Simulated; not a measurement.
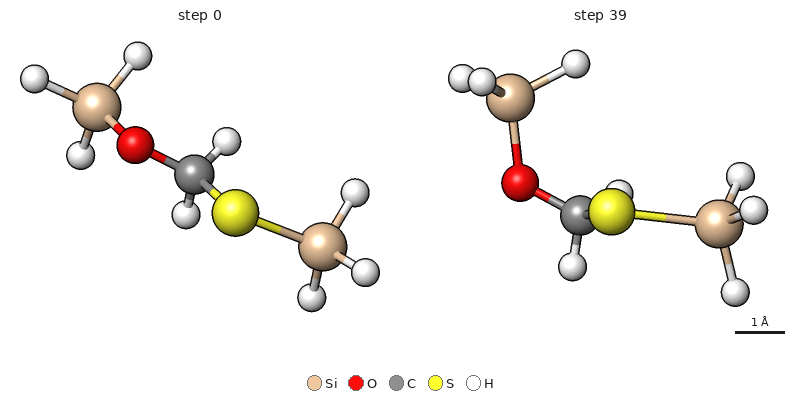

The structure of CH$_{8}$OSSi$_{2}$ before (left) and after (right) a relaxation, at one scale.

The picture is a ball-and-stick view, seen from a free direction.

The run was meant to prepare an end point of a later path (torsion) calculation, from a guessed geometry; whether the relaxed structure still is that end point isn't judged here.

All numbers below come from RKS PBE-D4/6-31G.

Input file:
```yaml
crystal:
  periodic: [false, false, false]
  atoms:
    - { symbol: Si, position_ang: [-1.4097, -1.5162, 1.2397] }
    - { symbol: O, position_ang: [-0.8933, -0.4441, 0.0539] }
    - { symbol: C, position_ang: [0.3006, -0.7713, -0.5943] }
    - { symbol: S, position_ang: [0.7885, 0.4057, -1.9128] }
    - { symbol: Si, position_ang: [2.53898, -0.45738, -2.70437] }
    - { symbol: H, position_ang: [-2.7336, -0.9382, 1.776] }
    - { symbol: H, position_ang: [-1.6294, -2.8149, 0.6433] }
    - { symbol: H, position_ang: [-0.4058, -1.5478, 2.2991] }
    - { symbol: H, position_ang: [0.2683, -1.7479, -1.0015] }
    - { symbol: H, position_ang: [1.1628, -0.783, 0.1641] }
    - { symbol: H, position_ang: [3.65839, -0.53101, -1.69035] }
    - { symbol: H, position_ang: [2.97688, 0.29709, -3.89918] }
    - { symbol: H, position_ang: [2.2369, -1.81488, -3.10151] }
basis:
  gaussian: { orbitals: "6-31G" }
hamiltonian:
  xc: pbe
  dispersion: d4
relax:
  f_tol: 0.015
  max_steps: 40
```

Run as
```bash
dft run input.yaml --threads 1 --pin off --max-ram 2048MiB --backend cpu --events-out ev --progress --plain --runs-dir out
```

What changed between the two?

Answer. The relaxation stopped without meeting its thresholds, so the last structure isn't shown to be converged. It used up its limit of 40 steps. The energy falls by 18.9 kcal/mol in 37 accepted moves (39 points after the start). The largest force component goes from 2.4 to 0.26 eV/Å. The line search rejected the trial steps at points 9, 26 of the run, counted from 0. The forces were under the threshold at step 8 (counted from 0), but the run went on from there. The largest move after the best rigid fit is that of H8, 1.65 Å. By element the largest moves are H 1.65 Å, O 1.44 Å, C 1.14 Å, S 0.57 Å, Si 0.50 Å. Among the contacts that change: S4–Si5 2.106 → 2.264 Å, C3–S4 1.834 → 1.955 Å, Si1–O2 1.680 → 1.776 Å, Si1–H7 1.446 → 1.532 Å. Among the angles between lasting bonds that change: Si1–O2–C3 116.1° → 123.6°, O2–Si1–H6 105.7° → 111.6°, H9–C3–H10 105.5° → 111.0°. Among other motions, groups turn about O2–C3 by about 110°, Si1–O2 by about 80°, C3–S4 by about 20°. The run took 2.8 min on 1 thread of Intel(R) Xeon(R) Platinum 8375C CPU @ 2.90GHz (Ice Lake), with other jobs on the host, peak memory 0.26 GiB.
